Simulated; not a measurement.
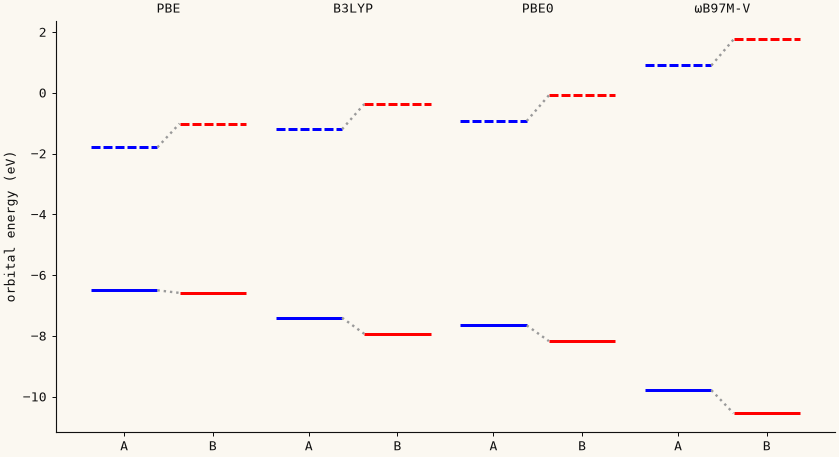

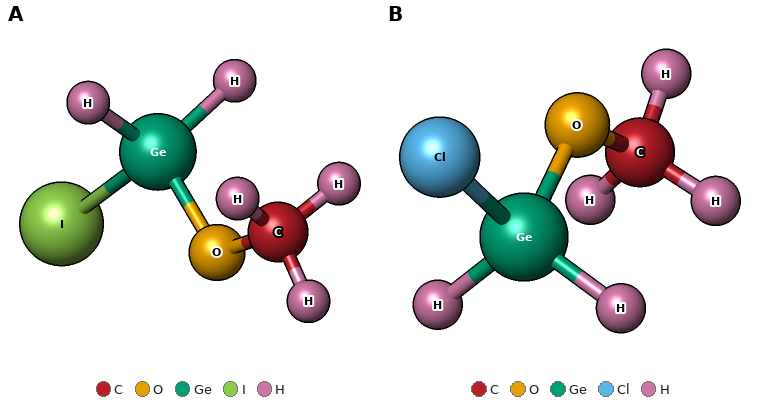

One change: A, CH₅GeIO (SMILES C[O][GeH2][I]), becomes B, CH₅ClGeO (SMILES C[O][GeH2][Cl]). I on Ge is replaced by Cl. HOMO (solid) and LUMO (dashed) computed in def2-TZVPP at PBE0-D4/def2-TZVP geometries, both minima by their frequencies, gas phase. Empty levels above zero depend strongly on the basis.

Question: What does the change do to HOMO and LUMO?

Answer: PBE: the HOMO falls by 0.09 eV, the LUMO rises by 0.78 eV, and the separation goes from 4.71 to 5.57 eV. B3LYP: the HOMO falls by 0.53 eV, the LUMO rises by 0.83 eV, and the separation goes from 6.20 to 7.56 eV. PBE0: the HOMO falls by 0.52 eV, the LUMO rises by 0.84 eV, and the separation goes from 6.73 to 8.09 eV. ωB97M-V: the HOMO falls by 0.76 eV, the LUMO rises by 0.86 eV, and the separation goes from 10.68 to 12.30 eV.

Question: Do the functionals agree on the effect?

Answer: They agree on the direction for both levels; the HOMO shift lies between −0.76 and −0.09 eV and the LUMO shift between 0.78 and 0.86 eV, while the separations themselves differ by up to 6.7 eV between functionals.

Note: core potentials past krypton; spin-orbit coupling is left out, and with I it can shift these values; one conformer of each flexible molecule.
